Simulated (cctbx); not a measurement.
# Bonding in the diffraction of Sr₃SbN

Sr₃SbN in the cubic space group Pm3̄m, with a = 5.216 Å. Static structure factors of the conventional cell, from a PBE density from GPAW (a 550 eV cutoff and 5 × 5 × 5 k-points), are set against those of free spherical atoms at the same places. The cell and the atoms were relaxed with PBE first. The right panel gives the relative changes of the structure factors for X-rays and for electrons, without the weakest reflections.

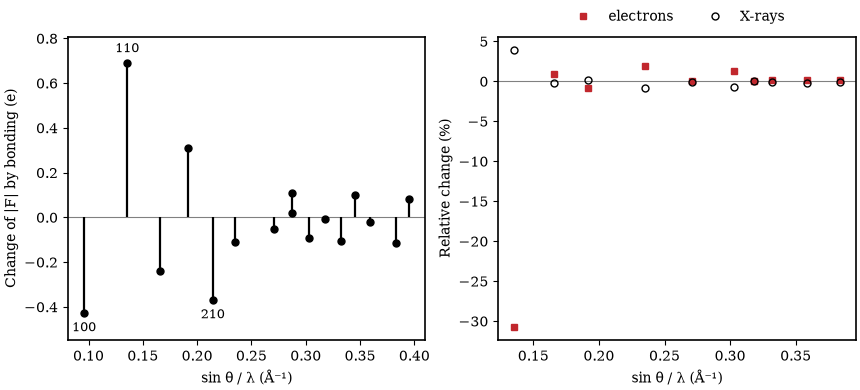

Among the reflections shown the largest change is on 110: |F| goes from 17.75 to 18.44 e, a change of +3.9 %. Past 0.27 Å⁻¹ no reflection shown changes by more than 0.12 e. Bonding rearranges the outer electrons, which are spread out and therefore scatter to small angles alone. Electrons feel the nuclei and the electrons together, and at low angles the two nearly cancel, so the same change of density weighs more: for electrons the structure factor of 110 changes by −30.7 %, for X-rays by 3.9 %.

Whether Sr₃SbN takes this structure at room conditions isn't tested here.

Unless a measurement is named, the values are calculated.

Measured cost of this study's runs, whether or not they are used above (Sr3SbN), on shared hosts:

| program | run | level | atoms | k-mesh | cutoff | hardware | wall time |
| --- | --- | --- | --- | --- | --- | --- | --- |
| GPAW | SCF and density | PBE | 5 | 5×5×5 | 550 eV | 4 MPI ranks of AMD EPYC 9R14 (Zen 4) | 9 s |
| cctbx | structure factors | – | – | – | – | 1 thread of AMD EPYC 9R14 (Zen 4) | 0.23 s |

Each time is that of one step. Some steps read the files of earlier runs, which need not all be listed here.
